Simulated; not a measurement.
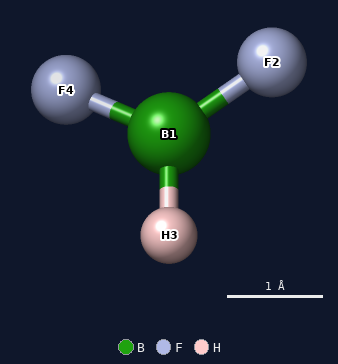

*The starting structure (ball-and-stick view, seen at a tilt; atoms are numbered from 1 in the order of the input).*

## Molecular dynamics of BHF₂ (part 1 of 3)

The run: molecular dynamics of BHF₂. Method and program: RKS B3LYP-D4/6-31G*.

It belongs to a series of runs on one base structure; here: dynamics from the start. Figures and captions count atoms from 1; the log counts them from 0 in places.

## The input
```yaml
crystal:
  periodic: [false, false, false]
  atoms:
    - { symbol: B, position_ang: [0.007124, 0.0, -0.004115] }
    - { symbol: F, position_ang: [-0.012174, 0.0, 1.315103] }
    - { symbol: H, position_ang: [1.037452, 0.0, -0.598979] }
    - { symbol: F, position_ang: [-1.145002, 0.0, -0.647009] }
basis:
  gaussian: { orbitals: "6-31G*" }
hamiltonian:
  xc: b3lyp
  dispersion: d4
md:
  timestep: 1.0
  n_steps: 250
  ensemble: nvt_langevin
  temperature: 1000.0
  initial_velocities: maxwell_boltzmann
  seed: 571516
  friction: 0.02
```

Launched with:
```bash
dft run input.yaml --threads 1 --pin off --max-ram 2048MiB --backend cpu --events-out ev --progress --plain --runs-dir out
```

## Log
```
Engine: dft, x86_64-unknown-linux-gnu
Functional definition: B3LYP
  parameter a0 = 0.2
  parameter ax = 0.72
  parameter ac = 0.81
  exchange = (1 - a0 - ax)*slater_x + ax*b88_x + a0*exact_x
  correlation = (1 - ac)*vwn_rpa_c + ac*lyp_c
467 factors; integrals over basis functions are off by at most 4.0e-4 eV
mean field evaluation 1: about -6127.7394 eV, gradient 3.3e1 eV
mean field evaluation 2: about -6126.0324 eV, gradient 4.8e1 eV
mean field evaluation 4: about -6129.2375 eV, gradient 3.3e-1 eV
mean field evaluation 8: about -6129.2370 eV, gradient 8.0e-4 eV
mean field -6129.23700576 eV, -225.2453054156 hartree, gradient 5.1e-5 eV, S^2 0.000000; 0 other end points of the search recorded, 0 dependent functions left out
the calculation of the forces begins
reference -6129.23713572 eV, -225.2453101917 hartree; 12, 12 occupied and 35, 35 virtual orbitals, 467 factors
md step     0: t =     0.00 fs  T =   750.0 K  F+E_penalty+E_count = -6129.28437057 eV  E_kin = 0.387780 eV  (21 SCF iters)
these checks for a lower state are left out or cut short: starts, cluster_reference, orbital_swaps, neighbouring_geometries, increment
467 factors; integrals over basis functions are off by at most 3.5e-4 eV
mean field evaluation 16: about -6129.2067 eV, gradient 4.2e-5 eV
mean field -6129.20667631 eV, -225.2441908291 hartree, gradient 4.2e-5 eV, S^2 0.000000; 0 other end points of the search recorded, 0 dependent functions left out
the calculation of the forces begins
reference -6129.20680525 eV, -225.2441955672 hartree; 12, 12 occupied and 35, 35 virtual orbitals, 467 factors
md step     1: t =     1.00 fs  T =   850.7 K  F+E_penalty+E_count = -6129.25386664 eV  E_kin = 0.439846 eV  (22 SCF iters, 3 dispersion substeps)
[... from here on the SCF iterations and repeated set-up lines of each step are left out, up to the last step ...]
md step     2: t =     2.00 fs  T =   546.4 K  F+E_penalty+E_count = -6129.18323505 eV  E_kin = 0.282533 eV  (23 SCF iters, 3 dispersion substeps)
md step     3: t =     3.00 fs  T =   323.9 K  F+E_penalty+E_count = -6129.12396647 eV  E_kin = 0.167479 eV  (23 SCF iters, 3 dispersion substeps)
md step     4: t =     4.00 fs  T =   311.0 K  F+E_penalty+E_count = -6129.09681438 eV  E_kin = 0.160774 eV  (23 SCF iters, 3 dispersion substeps)
md step     5: t =     5.00 fs  T =   348.5 K  F+E_penalty+E_count = -6129.08381762 eV  E_kin = 0.180202 eV  (23 SCF iters, 3 dispersion substeps)
md step     6: t =     6.00 fs  T =   369.1 K  F+E_penalty+E_count = -6129.06439353 eV  E_kin = 0.190837 eV  (23 SCF iters, 3 dispersion substeps)
md step     7: t =     7.00 fs  T =   360.0 K  F+E_penalty+E_count = -6129.03104028 eV  E_kin = 0.186159 eV  (23 SCF iters, 3 dispersion substeps)
md step     8: t =     8.00 fs  T =   270.1 K  F+E_penalty+E_count = -6129.01789078 eV  E_kin = 0.139640 eV  (24 SCF iters, 3 dispersion substeps)
md step     9: t =     9.00 fs  T =   323.7 K  F+E_penalty+E_count = -6129.04539848 eV  E_kin = 0.167358 eV  (24 SCF iters, 3 dispersion substeps)
md step    10: t =    10.00 fs  T =   430.2 K  F+E_penalty+E_count = -6129.09818109 eV  E_kin = 0.222422 eV  (23 SCF iters, 3 dispersion substeps)
md step    11: t =    11.00 fs  T =   454.0 K  F+E_penalty+E_count = -6129.15007328 eV  E_kin = 0.234761 eV  (23 SCF iters, 3 dispersion substeps)
md step    12: t =    12.00 fs  T =   523.6 K  F+E_penalty+E_count = -6129.18871344 eV  E_kin = 0.270738 eV  (23 SCF iters, 3 dispersion substeps)
md step    13: t =    13.00 fs  T =   624.9 K  F+E_penalty+E_count = -6129.21974729 eV  E_kin = 0.323106 eV  (22 SCF iters, 3 dispersion substeps)
md step    14: t =    14.00 fs  T =   593.8 K  F+E_penalty+E_count = -6129.24570057 eV  E_kin = 0.307033 eV  (22 SCF iters, 3 dispersion substeps)
md step    15: t =    15.00 fs  T =   694.8 K  F+E_penalty+E_count = -6129.26099092 eV  E_kin = 0.359246 eV  (22 SCF iters, 3 dispersion substeps)
md step    16: t =    16.00 fs  T =   748.8 K  F+E_penalty+E_count = -6129.25317708 eV  E_kin = 0.387183 eV  (23 SCF iters, 3 dispersion substeps)
md step    17: t =    17.00 fs  T =   618.4 K  F+E_penalty+E_count = -6129.21983793 eV  E_kin = 0.319718 eV  (22 SCF iters, 3 dispersion substeps)
md step    18: t =    18.00 fs  T =   576.0 K  F+E_penalty+E_count = -6129.17109807 eV  E_kin = 0.297824 eV  (21 SCF iters, 3 dispersion substeps)
md step    19: t =    19.00 fs  T =   466.8 K  F+E_penalty+E_count = -6129.13210474 eV  E_kin = 0.241331 eV  (23 SCF iters, 3 dispersion substeps)
md step    20: t =    20.00 fs  T =   481.8 K  F+E_penalty+E_count = -6129.12878793 eV  E_kin = 0.249090 eV  (23 SCF iters, 3 dispersion substeps)
md step    21: t =    21.00 fs  T =   579.8 K  F+E_penalty+E_count = -6129.14242921 eV  E_kin = 0.299792 eV  (22 SCF iters, 3 dispersion substeps)
md step    22: t =    22.00 fs  T =   699.2 K  F+E_penalty+E_count = -6129.14634867 eV  E_kin = 0.361503 eV  (22 SCF iters, 3 dispersion substeps)
md step    23: t =    23.00 fs  T =   647.9 K  F+E_penalty+E_count = -6129.13207721 eV  E_kin = 0.335005 eV  (22 SCF iters, 3 dispersion substeps)
md step    24: t =    24.00 fs  T =   546.9 K  F+E_penalty+E_count = -6129.10889991 eV  E_kin = 0.282773 eV  (22 SCF iters, 3 dispersion substeps)
md step    25: t =    25.00 fs  T =   512.2 K  F+E_penalty+E_count = -6129.10992200 eV  E_kin = 0.264821 eV  (23 SCF iters, 3 dispersion substeps)
md step    26: t =    26.00 fs  T =   616.4 K  F+E_penalty+E_count = -6129.13863044 eV  E_kin = 0.318727 eV  (23 SCF iters, 3 dispersion substeps)
md step    27: t =    27.00 fs  T =   542.9 K  F+E_penalty+E_count = -6129.18073672 eV  E_kin = 0.280717 eV  (24 SCF iters, 3 dispersion substeps)
md step    28: t =    28.00 fs  T =   649.7 K  F+E_penalty+E_count = -6129.22585586 eV  E_kin = 0.335932 eV  (23 SCF iters, 3 dispersion substeps)
md step    29: t =    29.00 fs  T =   560.4 K  F+E_penalty+E_count = -6129.25290047 eV  E_kin = 0.289770 eV  (23 SCF iters, 3 dispersion substeps)
md step    30: t =    30.00 fs  T =   474.2 K  F+E_penalty+E_count = -6129.24921053 eV  E_kin = 0.245197 eV  (23 SCF iters, 3 dispersion substeps)
md step    31: t =    31.00 fs  T =   381.2 K  F+E_penalty+E_count = -6129.23348421 eV  E_kin = 0.197093 eV  (23 SCF iters, 3 dispersion substeps)
md step    32: t =    32.00 fs  T =   406.7 K  F+E_penalty+E_count = -6129.22935264 eV  E_kin = 0.210289 eV  (24 SCF iters, 3 dispersion substeps)
md step    33: t =    33.00 fs  T =   383.9 K  F+E_penalty+E_count = -6129.23835483 eV  E_kin = 0.198488 eV  (23 SCF iters, 3 dispersion substeps)
md step    34: t =    34.00 fs  T =   426.1 K  F+E_penalty+E_count = -6129.23584193 eV  E_kin = 0.220324 eV  (22 SCF iters, 3 dispersion substeps)
md step    35: t =    35.00 fs  T =   523.8 K  F+E_penalty+E_count = -6129.21292254 eV  E_kin = 0.270808 eV  (22 SCF iters, 3 dispersion substeps)
md step    36: t =    36.00 fs  T =   527.8 K  F+E_penalty+E_count = -6129.19628880 eV  E_kin = 0.272915 eV  (23 SCF iters, 3 dispersion substeps)
md step    37: t =    37.00 fs  T =   637.4 K  F+E_penalty+E_count = -6129.19973664 eV  E_kin = 0.329536 eV  (21 SCF iters, 3 dispersion substeps)
md step    38: t =    38.00 fs  T =   638.6 K  F+E_penalty+E_count = -6129.20266199 eV  E_kin = 0.330201 eV  (23 SCF iters, 3 dispersion substeps)
md step    39: t =    39.00 fs  T =   466.6 K  F+E_penalty+E_count = -6129.18999569 eV  E_kin = 0.241227 eV  (23 SCF iters, 3 dispersion substeps)
md step    40: t =    40.00 fs  T =   444.5 K  F+E_penalty+E_count = -6129.17675344 eV  E_kin = 0.229800 eV  (23 SCF iters, 3 dispersion substeps)
md step    41: t =    41.00 fs  T =   417.6 K  F+E_penalty+E_count = -6129.17290724 eV  E_kin = 0.215915 eV  (23 SCF iters, 3 dispersion substeps)
md step    42: t =    42.00 fs  T =   444.6 K  F+E_penalty+E_count = -6129.17908844 eV  E_kin = 0.229881 eV  (23 SCF iters, 3 dispersion substeps)
md step    43: t =    43.00 fs  T =   460.6 K  F+E_penalty+E_count = -6129.19740058 eV  E_kin = 0.238144 eV  (24 SCF iters, 3 dispersion substeps)
md step    44: t =    44.00 fs  T =   486.1 K  F+E_penalty+E_count = -6129.22067535 eV  E_kin = 0.251350 eV  (22 SCF iters, 3 dispersion substeps)
md step    45: t =    45.00 fs  T =   572.5 K  F+E_penalty+E_count = -6129.23515789 eV  E_kin = 0.296030 eV  (22 SCF iters, 3 dispersion substeps)
md step    46: t =    46.00 fs  T =   663.5 K  F+E_penalty+E_count = -6129.21168237 eV  E_kin = 0.343034 eV  (22 SCF iters, 3 dispersion substeps)
md step    47: t =    47.00 fs  T =   589.8 K  F+E_penalty+E_count = -6129.14079473 eV  E_kin = 0.304927 eV  (22 SCF iters, 3 dispersion substeps)
md step    48: t =    48.00 fs  T =   641.4 K  F+E_penalty+E_count = -6129.09912252 eV  E_kin = 0.331627 eV  (22 SCF iters, 3 dispersion substeps)
md step    49: t =    49.00 fs  T =   702.4 K  F+E_penalty+E_count = -6129.13483039 eV  E_kin = 0.363190 eV  (23 SCF iters, 3 dispersion substeps)
md step    50: t =    50.00 fs  T =   754.0 K  F+E_penalty+E_count = -6129.17286339 eV  E_kin = 0.389851 eV  (22 SCF iters, 3 dispersion substeps)
md step    51: t =    51.00 fs  T =   739.3 K  F+E_penalty+E_count = -6129.14707392 eV  E_kin = 0.382223 eV  (23 SCF iters, 3 dispersion substeps)
md step    52: t =    52.00 fs  T =   558.0 K  F+E_penalty+E_count = -6129.05999878 eV  E_kin = 0.288506 eV  (22 SCF iters, 3 dispersion substeps)
md step    53: t =    53.00 fs  T =   415.1 K  F+E_penalty+E_count = -6128.97137562 eV  E_kin = 0.214601 eV  (23 SCF iters, 3 dispersion substeps)
md step    54: t =    54.00 fs  T =   380.0 K  F+E_penalty+E_count = -6128.94118214 eV  E_kin = 0.196476 eV  (23 SCF iters, 3 dispersion substeps)
md step    55: t =    55.00 fs  T =   440.3 K  F+E_penalty+E_count = -6128.98402302 eV  E_kin = 0.227675 eV  (23 SCF iters, 3 dispersion substeps)
md step    56: t =    56.00 fs  T =   667.2 K  F+E_penalty+E_count = -6129.07823670 eV  E_kin = 0.344983 eV  (21 SCF iters, 3 dispersion substeps)
md step    57: t =    57.00 fs  T =   760.7 K  F+E_penalty+E_count = -6129.16452226 eV  E_kin = 0.393330 eV  (21 SCF iters, 3 dispersion substeps)
md step    58: t =    58.00 fs  T =   724.0 K  F+E_penalty+E_count = -6129.16449002 eV  E_kin = 0.374338 eV  (22 SCF iters, 3 dispersion substeps)
md step    59: t =    59.00 fs  T =   566.4 K  F+E_penalty+E_count = -6129.05349935 eV  E_kin = 0.292837 eV  (22 SCF iters, 3 dispersion substeps)
md step    60: t =    60.00 fs  T =   455.9 K  F+E_penalty+E_count = -6128.94140024 eV  E_kin = 0.235710 eV  (22 SCF iters, 3 dispersion substeps)
md step    61: t =    61.00 fs  T =   658.4 K  F+E_penalty+E_count = -6129.01296405 eV  E_kin = 0.340404 eV  (23 SCF iters, 3 dispersion substeps)
md step    62: t =    62.00 fs  T =   786.2 K  F+E_penalty+E_count = -6129.15524481 eV  E_kin = 0.406483 eV  (23 SCF iters, 3 dispersion substeps)
md step    63: t =    63.00 fs  T =   979.2 K  F+E_penalty+E_count = -6129.17157074 eV  E_kin = 0.506275 eV  (22 SCF iters, 3 dispersion substeps)
md step    64: t =    64.00 fs  T =   767.4 K  F+E_penalty+E_count = -6129.07726024 eV  E_kin = 0.396780 eV  (21 SCF iters, 3 dispersion substeps)
md step    65: t =    65.00 fs  T =   477.3 K  F+E_penalty+E_count = -6128.96069802 eV  E_kin = 0.246781 eV  (22 SCF iters, 3 dispersion substeps)
md step    66: t =    66.00 fs  T =   265.0 K  F+E_penalty+E_count = -6128.89242360 eV  E_kin = 0.137023 eV  (23 SCF iters, 3 dispersion substeps)
md step    67: t =    67.00 fs  T =   533.7 K  F+E_penalty+E_count = -6128.90838993 eV  E_kin = 0.275968 eV  (24 SCF iters, 3 dispersion substeps)
md step    68: t =    68.00 fs  T =   799.1 K  F+E_penalty+E_count = -6128.99241296 eV  E_kin = 0.413149 eV  (22 SCF iters, 3 dispersion substeps)
md step    69: t =    69.00 fs  T =   918.4 K  F+E_penalty+E_count = -6129.05525807 eV  E_kin = 0.474840 eV  (23 SCF iters, 3 dispersion substeps)
md step    70: t =    70.00 fs  T =   978.6 K  F+E_penalty+E_count = -6128.99816366 eV  E_kin = 0.505981 eV  (23 SCF iters, 3 dispersion substeps)
md step    71: t =    71.00 fs  T =   629.0 K  F+E_penalty+E_count = -6128.82603876 eV  E_kin = 0.325220 eV  (22 SCF iters, 3 dispersion substeps)
md step    72: t =    72.00 fs  T =   459.9 K  F+E_penalty+E_count = -6128.75507600 eV  E_kin = 0.237791 eV  (22 SCF iters, 3 dispersion substeps)
md step    73: t =    73.00 fs  T =   714.8 K  F+E_penalty+E_count = -6128.90107086 eV  E_kin = 0.369587 eV  (23 SCF iters, 3 dispersion substeps)
md step    74: t =    74.00 fs  T =   948.6 K  F+E_penalty+E_count = -6129.02824811 eV  E_kin = 0.490446 eV  (23 SCF iters, 3 dispersion substeps)
md step    75: t =    75.00 fs  T =  1058.1 K  F+E_penalty+E_count = -6129.01149677 eV  E_kin = 0.547063 eV  (21 SCF iters, 3 dispersion substeps)
md step    76: t =    76.00 fs  T =   929.2 K  F+E_penalty+E_count = -6128.90877130 eV  E_kin = 0.480426 eV  (23 SCF iters, 3 dispersion substeps)
md step    77: t =    77.00 fs  T =   813.6 K  F+E_penalty+E_count = -6128.82456804 eV  E_kin = 0.420657 eV  (23 SCF iters, 3 dispersion substeps)
md step    78: t =    78.00 fs  T =   768.3 K  F+E_penalty+E_count = -6128.83060712 eV  E_kin = 0.397258 eV  (22 SCF iters, 3 dispersion substeps)
md step    79: t =    79.00 fs  T =  1078.8 K  F+E_penalty+E_count = -6128.93140028 eV  E_kin = 0.557785 eV  (22 SCF iters, 3 dispersion substeps)
md step    80: t =    80.00 fs  T =  1308.0 K  F+E_penalty+E_count = -6129.07420837 eV  E_kin = 0.676281 eV  (21 SCF iters, 3 dispersion substeps)
md step    81: t =    81.00 fs  T =  1321.9 K  F+E_penalty+E_count = -6129.18086518 eV  E_kin = 0.683481 eV  (23 SCF iters, 3 dispersion substeps)
md step    82: t =    82.00 fs  T =  1319.1 K  F+E_penalty+E_count = -6129.18318485 eV  E_kin = 0.682026 eV  (23 SCF iters, 3 dispersion substeps)
md step    83: t =    83.00 fs  T =  1055.1 K  F+E_penalty+E_count = -6129.06074543 eV  E_kin = 0.545514 eV  (22 SCF iters, 3 dispersion substeps)
md step    84: t =    84.00 fs  T =   731.9 K  F+E_penalty+E_count = -6128.93484840 eV  E_kin = 0.378428 eV  (22 SCF iters, 3 dispersion substeps)
md step    85: t =    85.00 fs  T =   836.7 K  F+E_penalty+E_count = -6128.96129229 eV  E_kin = 0.432622 eV  (22 SCF iters, 3 dispersion substeps)
md step    86: t =    86.00 fs  T =  1109.3 K  F+E_penalty+E_count = -6129.03980129 eV  E_kin = 0.573541 eV  (23 SCF iters, 3 dispersion substeps)
md step    87: t =    87.00 fs  T =   892.6 K  F+E_penalty+E_count = -6129.01840107 eV  E_kin = 0.461511 eV  (23 SCF iters, 3 dispersion substeps)
md step    88: t =    88.00 fs  T =   524.9 K  F+E_penalty+E_count = -6128.94378997 eV  E_kin = 0.271410 eV  (23 SCF iters, 3 dispersion substeps)
md step    89: t =    89.00 fs  T =   443.7 K  F+E_penalty+E_count = -6128.88531616 eV  E_kin = 0.229391 eV  (22 SCF iters, 3 dispersion substeps)
md step    90: t =    90.00 fs  T =   394.1 K  F+E_penalty+E_count = -6128.85948281 eV  E_kin = 0.203789 eV  (22 SCF iters, 3 dispersion substeps)
md step    91: t =    91.00 fs  T =   406.6 K  F+E_penalty+E_count = -6128.89421716 eV  E_kin = 0.210226 eV  (23 SCF iters, 3 dispersion substeps)
md step    92: t =    92.00 fs  T =   593.2 K  F+E_penalty+E_count = -6128.98509879 eV  E_kin = 0.306734 eV  (23 SCF iters, 3 dispersion substeps)
md step    93: t =    93.00 fs  T =   818.7 K  F+E_penalty+E_count = -6129.08503808 eV  E_kin = 0.423288 eV  (22 SCF iters, 3 dispersion substeps)
md step    94: t =    94.00 fs  T =   960.9 K  F+E_penalty+E_count = -6129.15162492 eV  E_kin = 0.496849 eV  (21 SCF iters, 3 dispersion substeps)
md step    95: t =    95.00 fs  T =  1133.6 K  F+E_penalty+E_count = -6129.16272656 eV  E_kin = 0.586129 eV  (22 SCF iters, 3 dispersion substeps)
md step    96: t =    96.00 fs  T =  1184.6 K  F+E_penalty+E_count = -6129.12157537 eV  E_kin = 0.612460 eV  (22 SCF iters, 3 dispersion substeps)
md step    97: t =    97.00 fs  T =  1059.9 K  F+E_penalty+E_count = -6129.03962911 eV  E_kin = 0.548027 eV  (23 SCF iters, 3 dispersion substeps)
md step    98: t =    98.00 fs  T =   985.7 K  F+E_penalty+E_count = -6128.93847686 eV  E_kin = 0.509653 eV  (23 SCF iters, 3 dispersion substeps)
md step    99: t =    99.00 fs  T =   896.4 K  F+E_penalty+E_count = -6128.83997813 eV  E_kin = 0.463460 eV  (23 SCF iters, 3 dispersion substeps)
md step   100: t =   100.00 fs  T =   879.8 K  F+E_penalty+E_count = -6128.76044417 eV  E_kin = 0.454867 eV  (23 SCF iters, 3 dispersion substeps)
md step   101: t =   101.00 fs  T =   677.0 K  F+E_penalty+E_count = -6128.72731349 eV  E_kin = 0.350040 eV  (23 SCF iters, 3 dispersion substeps)
md step   102: t =   102.00 fs  T =   652.3 K  F+E_penalty+E_count = -6128.72318091 eV  E_kin = 0.337273 eV  (23 SCF iters, 3 dispersion substeps)
md step   103: t =   103.00 fs  T =   782.6 K  F+E_penalty+E_count = -6128.73173993 eV  E_kin = 0.404615 eV  (23 SCF iters, 3 dispersion substeps)
md step   104: t =   104.00 fs  T =   729.8 K  F+E_penalty+E_count = -6128.75970221 eV  E_kin = 0.377340 eV  (23 SCF iters, 3 dispersion substeps)
md step   105: t =   105.00 fs  T =   772.8 K  F+E_penalty+E_count = -6128.81365511 eV  E_kin = 0.399572 eV  (23 SCF iters, 3 dispersion substeps)
md step   106: t =   106.00 fs  T =  1010.9 K  F+E_penalty+E_count = -6128.89832515 eV  E_kin = 0.522673 eV  (22 SCF iters, 3 dispersion substeps)
md step   107: t =   107.00 fs  T =  1097.8 K  F+E_penalty+E_count = -6128.98620606 eV  E_kin = 0.567620 eV  (22 SCF iters, 3 dispersion substeps)
md step   108: t =   108.00 fs  T =  1108.0 K  F+E_penalty+E_count = -6129.03797006 eV  E_kin = 0.572862 eV  (22 SCF iters, 3 dispersion substeps)
md step   109: t =   109.00 fs  T =  1012.2 K  F+E_penalty+E_count = -6129.02624076 eV  E_kin = 0.523359 eV  (22 SCF iters, 3 dispersion substeps)
md step   110: t =   110.00 fs  T =   988.5 K  F+E_penalty+E_count = -6128.96949989 eV  E_kin = 0.511074 eV  (22 SCF iters, 3 dispersion substeps)
md step   111: t =   111.00 fs  T =   714.2 K  F+E_penalty+E_count = -6128.92489031 eV  E_kin = 0.369284 eV  (23 SCF iters, 3 dispersion substeps)
md step   112: t =   112.00 fs  T =   735.8 K  F+E_penalty+E_count = -6128.92531141 eV  E_kin = 0.380417 eV  (22 SCF iters, 3 dispersion substeps)
md step   113: t =   113.00 fs  T =   860.3 K  F+E_penalty+E_count = -6128.93605155 eV  E_kin = 0.444796 eV  (21 SCF iters, 3 dispersion substeps)
md step   114: t =   114.00 fs  T =   939.6 K  F+E_penalty+E_count = -6128.92556832 eV  E_kin = 0.485800 eV  (23 SCF iters, 3 dispersion substeps)
md step   115: t =   115.00 fs  T =   747.7 K  F+E_penalty+E_count = -6128.89382254 eV  E_kin = 0.386615 eV  (22 SCF iters, 3 dispersion substeps)
md step   116: t =   116.00 fs  T =   641.9 K  F+E_penalty+E_count = -6128.87658116 eV  E_kin = 0.331883 eV  (23 SCF iters, 3 dispersion substeps)
md step   117: t =   117.00 fs  T =   641.9 K  F+E_penalty+E_count = -6128.88846832 eV  E_kin = 0.331907 eV  (23 SCF iters, 3 dispersion substeps)
md step   118: t =   118.00 fs  T =   598.8 K  F+E_penalty+E_count = -6128.92387591 eV  E_kin = 0.309612 eV  (23 SCF iters, 3 dispersion substeps)
md step   119: t =   119.00 fs  T =   741.5 K  F+E_penalty+E_count = -6128.97859328 eV  E_kin = 0.383370 eV  (23 SCF iters, 3 dispersion substeps)
md step   120: t =   120.00 fs  T =   819.4 K  F+E_penalty+E_count = -6129.03100253 eV  E_kin = 0.423638 eV  (22 SCF iters, 3 dispersion substeps)
md step   121: t =   121.00 fs  T =  1012.2 K  F+E_penalty+E_count = -6129.05199341 eV  E_kin = 0.523331 eV  (22 SCF iters, 3 dispersion substeps)
md step   122: t =   122.00 fs  T =  1081.1 K  F+E_penalty+E_count = -6129.02158728 eV  E_kin = 0.558970 eV  (22 SCF iters, 3 dispersion substeps)
md step   123: t =   123.00 fs  T =   833.4 K  F+E_penalty+E_count = -6128.98030698 eV  E_kin = 0.430919 eV  (23 SCF iters, 3 dispersion substeps)
md step   124: t =   124.00 fs  T =   765.7 K  F+E_penalty+E_count = -6128.98658818 eV  E_kin = 0.395894 eV  (23 SCF iters, 3 dispersion substeps)
md step   125: t =   125.00 fs  T =   806.1 K  F+E_penalty+E_count = -6129.03787309 eV  E_kin = 0.416803 eV  (23 SCF iters, 3 dispersion substeps)
md step   126: t =   126.00 fs  T =   892.7 K  F+E_penalty+E_count = -6129.06702153 eV  E_kin = 0.461577 eV  (23 SCF iters, 3 dispersion substeps)
md step   127: t =   127.00 fs  T =   646.4 K  F+E_penalty+E_count = -6129.04904077 eV  E_kin = 0.334225 eV  (23 SCF iters, 3 dispersion substeps)
md step   128: t =   128.00 fs  T =   639.7 K  F+E_penalty+E_count = -6129.03388926 eV  E_kin = 0.330772 eV  (23 SCF iters, 3 dispersion substeps)
```

The B3LYP-D4/6-31G* dynamics run behind this (4 atoms in its input) took 3.1 min (wall time) on one thread of AMD EPYC 7R43 (Zen 3), with a peak memory of 0.1 GiB. The host was shared, so the time is rough. The program was a development build.
